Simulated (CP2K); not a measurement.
# Core excitations of ethylene carbonate, part 2 of 2

Wanted: line positions and strengths at the O K edge of ethylene carbonate.

CP2K 2026.2; core excitations of ethylene carbonate by linear-response TDDFT with core-valence separation.

So far. Step 2 (Geometry): The optimisation converged. Bond lengths (Å): O1–C2 1.205, C2–O3 1.383, C2–O6 1.377, O3–C4 1.449, C4–C5 1.531, C5–O6 1.450, C–H 1.095 to 1.099. Step 4 (GW2X correction, O K edge): Against PBEh(45%) in aug-cc-pVDZ, the leading lines move by +5.13 eV (O1, to 533.32) and +4.76 eV (O3, to 536.66).

## Step 5: Another functional, O K edge

Level of this step: core excitations by linear-response TDDFT with core-valence separation, all-electron GAPW, BHandHLYP (CP2K).

Changed: functional from PBEh(45%) to BHandHLYP.

Contents of run.inp:

```
&GLOBAL
  PROJECT mol
  RUN_TYPE ENERGY
  PRINT_LEVEL LOW
&END GLOBAL
&FORCE_EVAL
  &DFT
    BASIS_SET_FILE_NAME EMSL_BASIS_SETS
    POTENTIAL_FILE_NAME POTENTIAL
    AUTO_BASIS RI_XAS MEDIUM
    CHARGE 0
    &MGRID
      CUTOFF 300
      REL_CUTOFF 50
      NGRIDS 5
    &END MGRID
    &QS
      METHOD GAPW
    &END QS
    &POISSON
      PERIODIC NONE
      PSOLVER WAVELET
    &END POISSON
    &SCF
      SCF_GUESS ATOMIC
      EPS_SCF 1.0E-07
      MAX_SCF 60
    &END SCF
    &XC
      &XC_FUNCTIONAL
        &HYB_GGA_XC_BHANDHLYP
        &END HYB_GGA_XC_BHANDHLYP
      &END XC_FUNCTIONAL
      &HF
        FRACTION 0.5
        &MEMORY
          MAX_MEMORY 3600
        &END MEMORY
      &END HF
    &END XC
    &XAS_TDP
      &DONOR_STATES
        DEFINE_EXCITED BY_INDEX
        ATOM_LIST 1 3
        STATE_TYPES 1s 1s
        N_SEARCH 6
        LOCALIZE
      &END DONOR_STATES
      TAMM_DANCOFF T
      N_EXCITED 30
      GRID O 150 200
      &KERNEL
        RI_REGION 3
        &XC_FUNCTIONAL
          &HYB_GGA_XC_BHANDHLYP
          &END HYB_GGA_XC_BHANDHLYP
        &END XC_FUNCTIONAL
        &EXACT_EXCHANGE
          FRACTION 0.5
        &END EXACT_EXCHANGE
      &END KERNEL
    &END XAS_TDP
    &LOCALIZE
    &END LOCALIZE
  &END DFT
  &SUBSYS
    &CELL
      ABC 13 13 13
      PERIODIC NONE
    &END CELL
    &TOPOLOGY
      &CENTER_COORDINATES
      &END CENTER_COORDINATES
    &END TOPOLOGY
    &COORD
      O     2.715431   -0.130982   -0.152685
      C     1.514662   -0.075435   -0.074841
      O     0.694822   -1.095866    0.372523
      C    -0.683194   -0.728384    0.117198
      C    -0.616391    0.791537   -0.049591
      O     0.765278    1.025624   -0.422718
      H    -1.291391   -1.051315    0.969096
      H    -1.018564   -1.242031   -0.795204
      H    -1.260581    1.173712   -0.848409
      H    -0.820074    1.333141    0.884632
    &END COORD
    &KIND O
      BASIS_SET aug-cc-pVDZ
      POTENTIAL ALL
    &END KIND
    &KIND C
      BASIS_SET aug-cc-pVDZ
      POTENTIAL ALL
    &END KIND
    &KIND H
      BASIS_SET aug-cc-pVDZ
      POTENTIAL ALL
    &END KIND
  &END SUBSYS
&END FORCE_EVAL
```

Started as:

```console
$ OMP_NUM_THREADS=2 cp2k.psmp -i run.inp -o run.out
```

Numbers of over 12 decimals in the logs are rounded to 6 here.

The log of the run:

```text
 [... SCF ...]
 Total energy:                                              -342.263666
 [...]
  # Start of calculations for donor state of type 1s for atom   1 of kind O
    The following localized MO(s) have been associated with the donor state(s)
    based on the overlap with the components of a minimal STO basis:
                                             Spin   MO index     overlap(sum)
                                                1          3          0.99607
[...]
Mulliken population analysis retricted to the associated MO(s) yields:
                                                  Spin  MO index     charge
                                                     1         1      0.997
    Calculations done:
    First singlet XAS excitation energy (eV):                534.483699
  !===========================================================================!
  !     End of TDDFPT driven X-rays absorption spectroscopy calculations      !
  !===========================================================================!
 ENERGY| Total FORCE_EVAL ( QS ) energy [hartree]           -342.263666
```

Wall time 76 s (2 threads of Arm Neoverse V1, shared host); peak memory 1.8 GiB; 2.2 min of CPU time.

Against PBEh(45%) in aug-cc-pVDZ, the leading lines move by +2.39 eV (O1, to 530.58) and +2.58 eV (O3, to 534.48); the strength of O1's goes from 0.0386 to 0.0338. The next line of O1 over the strength cut lies 0.34 eV higher, against 3.08.

## Step 6: GW2X on another functional, O K edge

Changed: functional from PBEh(45%) to BHandHLYP and GW2X switched on. The orbitals of the earlier run with this functional and basis are copied in, so most of the SCF is skipped.

Contents of run.inp:

```
&GLOBAL
  PROJECT mol
  RUN_TYPE ENERGY
  PRINT_LEVEL LOW
&END GLOBAL
&FORCE_EVAL
  &DFT
    BASIS_SET_FILE_NAME EMSL_BASIS_SETS
    POTENTIAL_FILE_NAME POTENTIAL
    AUTO_BASIS RI_XAS MEDIUM
    CHARGE 0
    &MGRID
      CUTOFF 300
      REL_CUTOFF 50
      NGRIDS 5
    &END MGRID
    &QS
      METHOD GAPW
    &END QS
    &POISSON
      PERIODIC NONE
      PSOLVER WAVELET
    &END POISSON
    &SCF
      SCF_GUESS RESTART
      EPS_SCF 1.0E-07
      MAX_SCF 60
    &END SCF
    &XC
      &XC_FUNCTIONAL
        &HYB_GGA_XC_BHANDHLYP
        &END HYB_GGA_XC_BHANDHLYP
      &END XC_FUNCTIONAL
      &HF
        FRACTION 0.5
        &MEMORY
          MAX_MEMORY 3600
        &END MEMORY
      &END HF
    &END XC
    &XAS_TDP
      &DONOR_STATES
        DEFINE_EXCITED BY_INDEX
        ATOM_LIST 1 3
        STATE_TYPES 1s 1s
        N_SEARCH 6
        LOCALIZE
      &END DONOR_STATES
      TAMM_DANCOFF T
      N_EXCITED 30
      GRID O 150 200
      &KERNEL
        RI_REGION 3
        &XC_FUNCTIONAL
          &HYB_GGA_XC_BHANDHLYP
          &END HYB_GGA_XC_BHANDHLYP
        &END XC_FUNCTIONAL
        &EXACT_EXCHANGE
          FRACTION 0.5
        &END EXACT_EXCHANGE
      &END KERNEL
      &GW2X
      &END GW2X
    &END XAS_TDP
    &LOCALIZE
    &END LOCALIZE
  &END DFT
  &SUBSYS
    &CELL
      ABC 13 13 13
      PERIODIC NONE
    &END CELL
    &TOPOLOGY
      &CENTER_COORDINATES
      &END CENTER_COORDINATES
    &END TOPOLOGY
    &COORD
      O     2.715431   -0.130982   -0.152685
      C     1.514662   -0.075435   -0.074841
      O     0.694822   -1.095866    0.372523
      C    -0.683194   -0.728384    0.117198
      C    -0.616391    0.791537   -0.049591
      O     0.765278    1.025624   -0.422718
      H    -1.291391   -1.051315    0.969096
      H    -1.018564   -1.242031   -0.795204
      H    -1.260581    1.173712   -0.848409
      H    -0.820074    1.333141    0.884632
    &END COORD
    &KIND O
      BASIS_SET aug-cc-pVDZ
      POTENTIAL ALL
    &END KIND
    &KIND C
      BASIS_SET aug-cc-pVDZ
      POTENTIAL ALL
    &END KIND
    &KIND H
      BASIS_SET aug-cc-pVDZ
      POTENTIAL ALL
    &END KIND
  &END SUBSYS
&END FORCE_EVAL
```

The log of the run:

```text
 [... SCF ...]
 Total energy:                                              -342.263666
 [...]
  # Start of calculations for donor state of type 1s for atom   1 of kind O
    The following localized MO(s) have been associated with the donor state(s)
    based on the overlap with the components of a minimal STO basis:
                                             Spin   MO index     overlap(sum)
                                                1          3          0.99607
[...]
4                        0.000045
      Final GW2X shift for this donor MO (eV):   1.492250
    Calculations done:
    First singlet XAS excitation energy (eV):                535.975949
    Ionization potentials for XPS (GW2X):                    539.421017
  !===========================================================================!
  !     End of TDDFPT driven X-rays absorption spectroscopy calculations      !
  !===========================================================================!
 ENERGY| Total FORCE_EVAL ( QS ) energy [hartree]           -340.557899
```

Wall time 29 s (2 threads); peak memory 1.8 GiB.

The closing ENERGY line (-340.558 Ha) differs from the SCF total energy (-342.264 Ha); it is printed after the GW2X step and isn't used here.

Against PBEh(45%) in aug-cc-pVDZ, the leading lines move by +4.23 eV (O1, to 532.42) and +4.08 eV (O3, to 535.98). The next line of O1 over the strength cut lies 0.34 eV higher, against 3.08.

```
atom  GW2X shift (eV)  core ionisation energy (eV)  leading line (eV)  term value (eV)
  O1             1.84                       537.86             532.42             5.44
  O3             1.49                       539.42             535.98             3.44
```

## Step 7: Another basis, O K edge

Changed: basis from aug-cc-pVDZ to pc-2.

Contents of run.inp:

```
&GLOBAL
  PROJECT mol
  RUN_TYPE ENERGY
  PRINT_LEVEL LOW
&END GLOBAL
&FORCE_EVAL
  &DFT
    BASIS_SET_FILE_NAME EMSL_BASIS_SETS
    POTENTIAL_FILE_NAME POTENTIAL
    AUTO_BASIS RI_XAS MEDIUM
    CHARGE 0
    &MGRID
      CUTOFF 300
      REL_CUTOFF 50
      NGRIDS 5
    &END MGRID
    &QS
      METHOD GAPW
    &END QS
    &POISSON
      PERIODIC NONE
      PSOLVER WAVELET
    &END POISSON
    &SCF
      SCF_GUESS ATOMIC
      EPS_SCF 1.0E-07
      MAX_SCF 60
    &END SCF
    &XC
      &XC_FUNCTIONAL
        &HYB_GGA_XC_PBEH
          _BETA 0.45
        &END HYB_GGA_XC_PBEH
      &END XC_FUNCTIONAL
      &HF
        FRACTION 0.45
        &MEMORY
          MAX_MEMORY 3600
        &END MEMORY
      &END HF
    &END XC
    &XAS_TDP
      &DONOR_STATES
        DEFINE_EXCITED BY_INDEX
        ATOM_LIST 1 3
        STATE_TYPES 1s 1s
        N_SEARCH 6
        LOCALIZE
      &END DONOR_STATES
      TAMM_DANCOFF T
      N_EXCITED 30
      GRID O 150 200
      &KERNEL
        RI_REGION 3
        &XC_FUNCTIONAL
          &HYB_GGA_XC_PBEH
            _BETA 0.45
          &END HYB_GGA_XC_PBEH
        &END XC_FUNCTIONAL
        &EXACT_EXCHANGE
          FRACTION 0.45
        &END EXACT_EXCHANGE
      &END KERNEL
    &END XAS_TDP
    &LOCALIZE
    &END LOCALIZE
  &END DFT
  &SUBSYS
    &CELL
      ABC 13 13 13
      PERIODIC NONE
    &END CELL
    &TOPOLOGY
      &CENTER_COORDINATES
      &END CENTER_COORDINATES
    &END TOPOLOGY
    &COORD
      O     2.715431   -0.130982   -0.152685
      C     1.514662   -0.075435   -0.074841
      O     0.694822   -1.095866    0.372523
      C    -0.683194   -0.728384    0.117198
      C    -0.616391    0.791537   -0.049591
      O     0.765278    1.025624   -0.422718
      H    -1.291391   -1.051315    0.969096
      H    -1.018564   -1.242031   -0.795204
      H    -1.260581    1.173712   -0.848409
      H    -0.820074    1.333141    0.884632
    &END COORD
    &KIND O
      BASIS_SET pc-2
      POTENTIAL ALL
    &END KIND
    &KIND C
      BASIS_SET pc-2
      POTENTIAL ALL
    &END KIND
    &KIND H
      BASIS_SET pc-2
      POTENTIAL ALL
    &END KIND
  &END SUBSYS
&END FORCE_EVAL
```

The log of the run:

```text
 [... SCF ...]
 Total energy:                                              -342.176500
 [...]
  # Start of calculations for donor state of type 1s for atom   1 of kind O
    The following localized MO(s) have been associated with the donor state(s)
    based on the overlap with the components of a minimal STO basis:
                                             Spin   MO index     overlap(sum)
                                                1          3          0.99910
[...]
Mulliken population analysis retricted to the associated MO(s) yields:
                                                  Spin  MO index     charge
                                                     1         1      1.000
    Calculations done:
    First singlet XAS excitation energy (eV):                531.372295
  !===========================================================================!
  !     End of TDDFPT driven X-rays absorption spectroscopy calculations      !
  !===========================================================================!
 ENERGY| Total FORCE_EVAL ( QS ) energy [hartree]           -342.176500
```

Elapsed: 98 s, on 2 threads; peak memory 2.7 GiB; 2.9 min of CPU time.

Against PBEh(45%) in aug-cc-pVDZ, the leading lines move by -0.60 eV (O1, to 527.59) and -0.53 eV (O3, to 531.37); the strength of O1's goes from 0.0386 to 0.0406. The next line of O1 over the strength cut lies 3.59 eV higher, against 3.08.

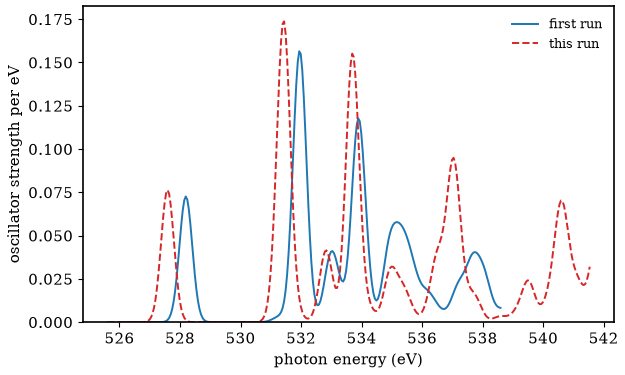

This run beside the first.

## Step 8: The O K edge level by level

| level | exact exchange (%) | O1 (eV) | O3 (eV) |
| --- | --- | --- | --- |
| PBEh(45%) | 45 | 528.19 | 531.90 |
| BHandHLYP | 50 | 530.58 | 534.48 |
| PBEh(45%) + GW2X | 45 | 533.32 | 536.66 |
| BHandHLYP + GW2X | 50 | 532.42 | 535.98 |

Leading lines.

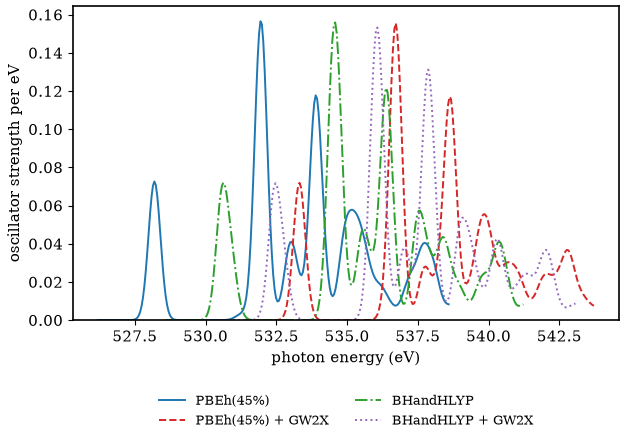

The spectrum at each level.

## Step 9: What came out

```yaml
o_1s_ionisation_energy_pbeh_45_gw2x: O1 538.10 and O3 539.73 eV
o_k_edge_leading_lines_pbeh_45_gw2x: O1 533.32 eV and O3 536.66 eV
```

In words: With GW2X the ionisation energy of O1 follows the functional less (538.10 and 537.86 eV) than the term value does (4.78 and 5.44 eV). At the O K edge the leading line of O1 moves from 528.2 eV (PBEh(45%)) to 530.6 eV (BHandHLYP); with GW2X it lies at 533.3 eV (PBEh(45%)) and 532.4 eV (BHandHLYP). At PBEh(45%) + GW2X the leading lines run from O1 (bonded to C) to O3 (bonded to 2 C) over 3.34 eV. Lines are vertical, at one geometry, with no vibrational structure. GW2X ionisation energies and lines can be off by 1 to 2 eV either way, and a good line position may hide errors that cancel. These values hold no scalar relativity, about 0.4 eV for O 1s. Rydberg lines, and the discretised continuum above threshold, depend on the basis and the box.

[Banner, clock and machine lines of the logs are left out without a mark of their own.]

[Logs are printed without paths, hosts, clocks, repeated set-up lines and the standing remarks that a program may print on its own settings, such as how far it seeks lower states.]

[Hosts, paths, dates, database ids (printed as entryN), source tags and the programs' standing remarks are cut or masked in the printed files.]
